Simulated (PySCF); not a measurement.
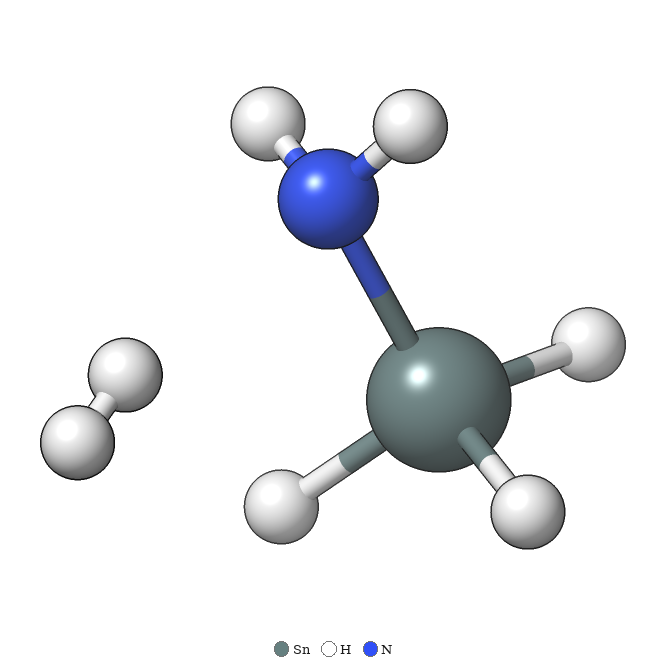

A ball-and-stick model of a molecule. Every bond is drawn as one stick, whatever its order.

The geometry was computed by an optimisation with PBE0-D4/def2-TZVP. No frequency run is at hand to confirm it as a minimum.

Describe the molecule.

It has 9 atoms: 7 hydrogen, 1 nitrogen and 1 tin (H7NSn). Judged by distances it falls into 2 fragments: H5NSn, H2. The point group is Cs. Coordination: 1 Sn tetrahedral; 1 N trigonal pyramidal.

A run of the PBE0-D4/def2-TZVP calculation behind this (9 atoms in its input) took 2.3 min of wall time on 4 threads of Arm Neoverse V1. The host was shared with other jobs.
